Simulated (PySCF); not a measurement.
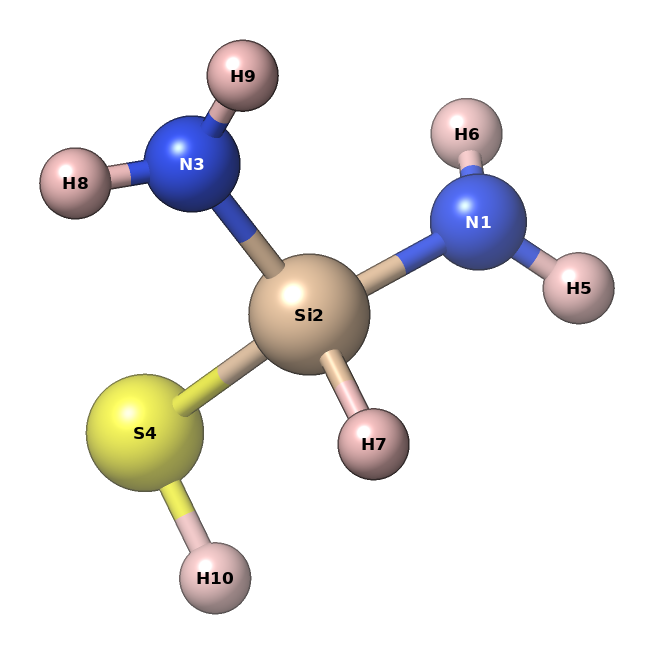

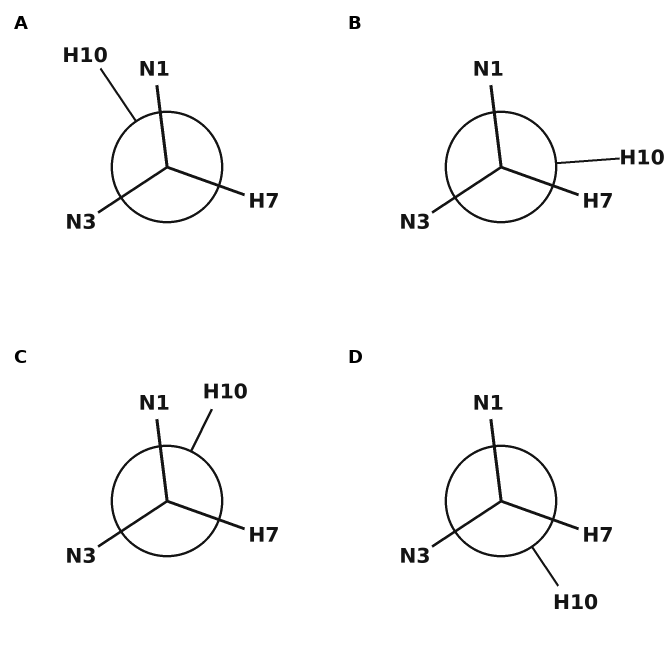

Atoms fade into the background with distance from the viewer. Bonds that would overlap in a projection are set slightly apart. The geometry was computed by an optimisation with PBE0-D3(BJ)/def2-SVP. No frequency run is at hand to confirm it as a minimum.

**Which Newman projection shows the view along Si2–S4, with Si2 in front?**

B. The torsion angle N1–Si2–S4–H10 is 93°, about perpendicular.

Timing: the PBE0-D3(BJ)/def2-SVP geometry optimisation behind this (10 atoms in its input) needed 42 s of wall time on one thread of Arm Neoverse V1, with a peak memory of 0.39 GiB. The host was shared, so the time is rough.
